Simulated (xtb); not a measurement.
# [S6]+ (cyclo-S-S-S-S-S-S) at 3 levels

We compute a comparison of 3 runs (GFN0-xTB, GFN1-xTB, GFN2-xTB) of [S6]+ (cyclo-S-S-S-S-S-S). 

The results are computed with xtb 6.7.1.

4 further runs of the same task are left out: 4 set aside as unsound or not needed.

## (1) The system as given

[S6]+ has 6 atoms, charge +1, and is taken as a doublet. The coordinates come from a GFN2-xTB relaxation. That shape belongs to the parent species and isn't relaxed for this state.

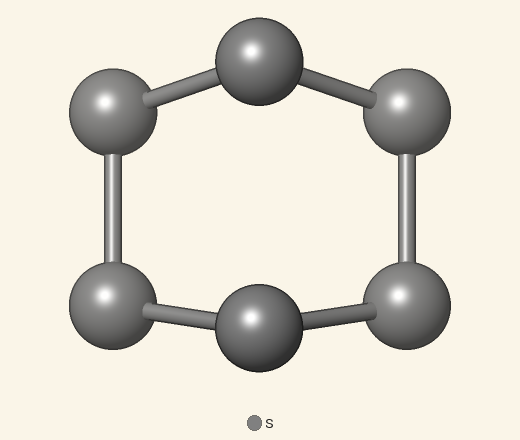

The structure, seen from a chosen angle (sulfur grey).

## (2) Energy and gradient at GFN0-xTB (run 1)

.CHRG

```
1
```

.UHF

```
1
```

start.xyz

```xyz
6

S      1.66964    -0.92762    -0.60231
S      0.09893    -0.30973    -1.97659
S     -0.84143     1.13951    -0.90272
S     -1.91169     0.21303     0.55801
S     -0.34042    -0.40360     1.93229
S      1.32497     0.28842     0.99132
```

Started as:

```sh
xtb start.xyz --grad --gfn 0 -P 1 > xtb.out 2> xtb.err
```

Log:

```text
* xtb version 6.7.1
[...]
          :  # basis functions                  60          :
[...]
          :  # electrons                        35          :
[...]
 Zeroth order Hamiltonian       ...        0 min,  0.001 sec ( 12.759%)
[...]
         ::                     SUMMARY                     ::
         :::::::::::::::::::::::::::::::::::::::::::::::::::::
         :: total energy             -17.768974617016 Eh    ::
         :: gradient norm              0.037729153389 Eh/a0 ::
         :: HOMO-LUMO gap              2.528599507931 eV    ::
         ::.................................................::
         :: H0 energy                -19.177167094446 Eh    ::
         :: repulsion energy           0.028390716560 Eh    ::
         :: electrostat energy         1.383809667139 Eh    ::
         :: -> Gsolv                   0.000000000000 Eh    ::
         ::    -> Gsasa                0.000000000000 Eh    ::
         ::    -> Gshift               0.000000000000 Eh    ::
         :: dispersion energy         -0.004007906270 Eh    ::
         :: short-range corr.          0.000000000000 Eh    ::
         :: add. restraining           0.000000000000 Eh    ::
         :: total charge               1.000000000000 e     ::
         :::::::::::::::::::::::::::::::::::::::::::::::::::::
[...]
        18        1.4579           -0.3768467             -10.2545 (HOMO)
        19                         -0.2839224              -7.7259 (LUMO)
[...]
     #   Z          covCN         q      C6AA      α(0)
     1  16          1.972     0.173   131.769    19.354
     2  16          1.972     0.173   131.768    19.354
     3  16          2.121     0.154   132.469    19.405
     4  16          1.972     0.173   131.769    19.354
     5  16          1.972     0.173   131.768    19.354
     6  16          2.121     0.154   132.469    19.405
[...]
     #   Z sym  total        # sym  WBO       # sym  WBO       # sym  WBO
 ---------------------------------------------------------------------------
     1  16      2.524 --     6      1.234     2      1.064
     2  16      2.524 --     3      1.234     1      1.064
     3  16      2.727 --     4      1.234     2      1.234
     4  16      2.524 --     3      1.234     5      1.064
     5  16      2.524 --     6      1.234     4      1.064
     6  16      2.727 --     1      1.234     5      1.234
 ---------------------------------------------------------------------------
[...]
          | TOTAL ENERGY              -17.768974617016 Eh   |
          | GRADIENT NORM               0.037729153389 Eh/α |
          | HOMO-LUMO GAP               2.528599507931 eV   |
           -------------------------------------------------
[...]
```

Standard error:

```text
normal termination of xtb
```

Run time: 0.026 s. Hardware: 1 thread of Arm Neoverse V1, shared host.

## (3) Energy and forces at GFN1-xTB (run 2)

detailed.inp

```
$chrg 1
$spin 1
$end
```

coord

```
$coord
      3.155162326720     -1.752947747725     -1.138200942123  s
      0.186950605509     -0.585304872580     -3.735213760674  s
     -1.590072253044      2.153361816272     -1.705893567222  s
     -3.612570535186      0.402568356329      1.054486074802  s
     -0.643300567345     -0.762693463899      3.651498893353  s
      2.503830423345      0.545034808865      1.873323301864  s
$end
```

Started as:

```sh
xtb coord --json --input detailed.inp --gfn 1 --grad > out.txt
```

Log:

```text
* xtb version 6.7.1
[...]
          :  # basis functions                  60          :
[...]
          :  # electrons                        35          :
[...]
          :  Hamiltonian                  GFN1-xTB          :
[...]
          :  net charge                          1          :
          :  unpaired electrons                  1          :
[...]
   *** convergence criteria satisfied after 13 iterations ***
[...]
         ::                     SUMMARY                     ::
         :::::::::::::::::::::::::::::::::::::::::::::::::::::
         :: total energy             -21.669873860522 Eh    ::
         :: gradient norm              0.053129991718 Eh/a0 ::
         :: HOMO-LUMO gap              2.655211634154 eV    ::
         ::.................................................::
         :: SCC energy               -21.696644931589 Eh    ::
         :: -> electrostatic           0.120961962807 Eh    ::
         :: repulsion energy           0.032818623028 Eh    ::
         :: dispersion energy         -0.006047551960 Eh    ::
         :: halogen bond corr.         0.000000000000 Eh    ::
         :: add. restraining           0.000000000000 Eh    ::
         :: total charge               1.000000000202 e     ::
         :::::::::::::::::::::::::::::::::::::::::::::::::::::
[...]
        18        1.4682           -0.6445311             -17.5386 (HOMO)
        19                         -0.5469539             -14.8834 (LUMO)
[...]
     #   Z sym  total        # sym  WBO       # sym  WBO       # sym  WBO
 ---------------------------------------------------------------------------
     1  16      2.343 --     6      1.149     2      1.017
     2  16      2.343 --     3      1.149     1      1.017
     3  16      2.506 --     4      1.149     2      1.149
     4  16      2.343 --     3      1.149     5      1.017
     5  16      2.343 --     6      1.148     4      1.017
     6  16      2.506 --     1      1.149     5      1.148
 ---------------------------------------------------------------------------
[...]
          | TOTAL ENERGY              -21.669873860522 Eh   |
          | GRADIENT NORM               0.053129991718 Eh/α |
          | HOMO-LUMO GAP               2.655211634154 eV   |
           -------------------------------------------------
[...]
```

Standard error:

```text
normal termination of xtb
```

It took 0.034 s on 1 thread of Arm Neoverse V1, shared host.

## (4) Energy and forces at GFN2-xTB (run 3)

.CHRG is that of step 2.

.UHF is that of step 2.

input.xyz

```xyz
6

S      1.66964000    -0.92762000    -0.60231000
S      0.09893000    -0.30973000    -1.97659000
S     -0.84143000     1.13951000    -0.90272000
S     -1.91169000     0.21303000     0.55801000
S     -0.34042000    -0.40360000     1.93229000
S      1.32497000     0.28842000     0.99132000
```

Started as:

```sh
xtb --gfn 2 --grad -- input.xyz | tee out.txt
```

Log (excerpt; [...] marks lines left out):

```text
* xtb version 6.7.1
[...]
          :  # basis functions                  60          :
[...]
          :  # electrons                        35          :
[...]
          :  Hamiltonian                  GFN2-xTB          :
[...]
          :  net charge                          1          :
          :  unpaired electrons                  1          :
[...]
   *** convergence criteria satisfied after 11 iterations ***
[...]
         ::                     SUMMARY                     ::
         :::::::::::::::::::::::::::::::::::::::::::::::::::::
         :: total energy             -19.080143100849 Eh    ::
         :: gradient norm              0.022887586686 Eh/a0 ::
         :: HOMO-LUMO gap              2.146150746207 eV    ::
         ::.................................................::
         :: SCC energy               -19.109271311917 Eh    ::
         :: -> isotropic ES            0.096570469127 Eh    ::
         :: -> anisotropic ES          0.012217320230 Eh    ::
         :: -> anisotropic XC          0.011395922960 Eh    ::
         :: -> dispersion             -0.012470088263 Eh    ::
         :: repulsion energy           0.029128211068 Eh    ::
         :: add. restraining           0.000000000000 Eh    ::
         :: total charge               1.000000000000 e     ::
         :::::::::::::::::::::::::::::::::::::::::::::::::::::
[...]
        18        1.4421           -0.5727038             -15.5841 (HOMO)
        19                         -0.4938342             -13.4379 (LUMO)
[...]
molecular dipole:
                 x           y           z       tot (Debye)
 q only:       -0.037      -0.109      -0.007
   full:       -0.031      -0.092      -0.006       0.246
molecular quadrupole (traceless):
[...]
          | TOTAL ENERGY              -19.080143100849 Eh   |
          | GRADIENT NORM               0.022887586686 Eh/α |
          | HOMO-LUMO GAP               2.146150746207 eV   |
           -------------------------------------------------
[...]
```

Standard error:

```text
normal termination of xtb
```

Wall time 0.034 s (1 thread of Arm Neoverse V1, shared host).

## (5) All runs side by side

| run | level | energy (Eh) | HOMO energy (eV) | LUMO energy (eV) | dispersion energy (kJ/mol) | wall time |
| --- | --- | --- | --- | --- | --- | --- |
| 1 | GFN0-xTB | -17.768975 | -10.25 | -7.73 | -10.52 | 0.026 s |
| 2 | GFN1-xTB | -21.669874 | -17.54 | -14.88 | -15.88 | 0.034 s |
| 3 | GFN2-xTB | -19.080143 | -15.58 | -13.44 | -32.74 | 0.034 s |

## (6) Outcome

```
                             quantity          value
                  run 3: total energy   -19.08014 Eh
   run 3: HOMO energy (partly filled)      -15.58 eV
                   run 3: LUMO energy      -13.44 eV
             run 3: dispersion energy  -32.74 kJ/mol
      run 3: largest force on an atom     0.520 eV/Å
run 3: mean polarisability (D4 model)    117.1 bohr³
```

**Reading.** Force-field and semi-empirical energies have zeros of their own, so their totals don't compare. All runs together took 0.094 s, the longest 0.034 s.
